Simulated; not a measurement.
# The band structure of AlCl₃ monolayer in an electric field

AlCl₃ monolayer; a = 5.951 Å in the plane. Calculated with the PBE functional (a plane-wave cutoff of 420 eV and 12 × 12 × 1 k-points). The field stands at right angles to the layer. Each panel has its zero at its own valence-band top.

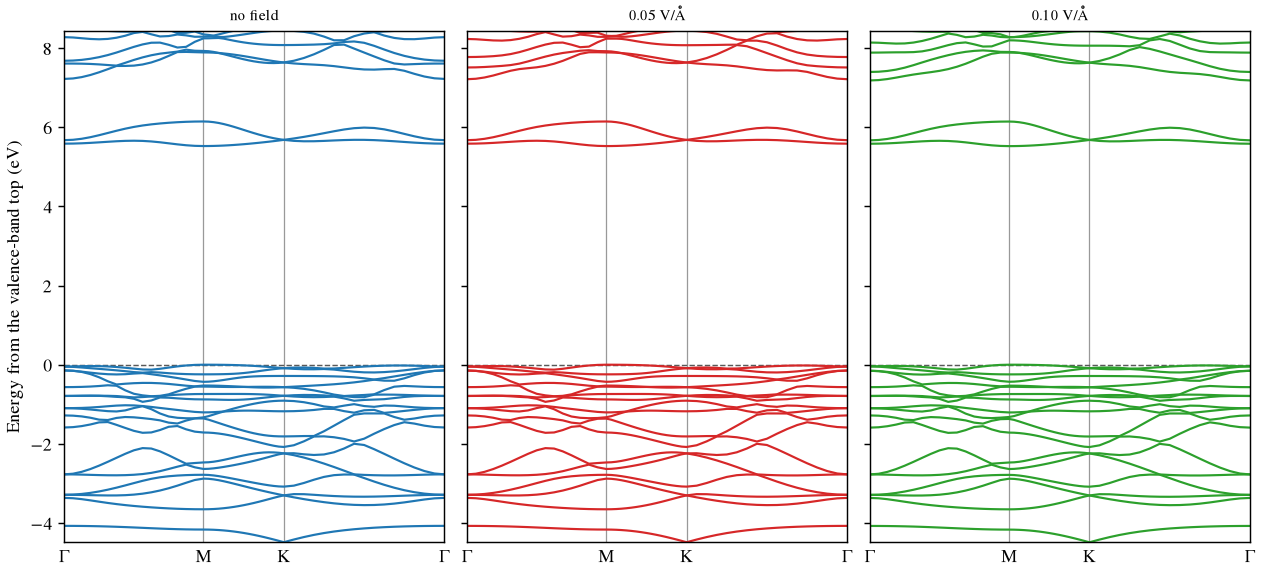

```
   field  gap on the path (eV)  smallest vertical gap (eV)  valence top  conduction bottom
no field                  5.53                        5.53            M                  M
0.05 V/Å                  5.52                        5.52            M                  M
0.10 V/Å                  5.52                        5.52            M                  M
```

The gap on this path changes by less than 0.01 eV. PBE as a rule gives too small a gap, so the measured one is probably larger.

What the underlying runs cost (PBE-D3(BJ), AlCl3, 8 atoms, k-mesh 12×12×1, cutoff 420 eV), all on 2 threads of Arm Neoverse V2, shared host:

| run | runs | wall time |
| --- | --- | --- |
| SCF, bands and DOS | 1 | 61 s |
| SCF and bands | 2 | 37 to 38 s each |
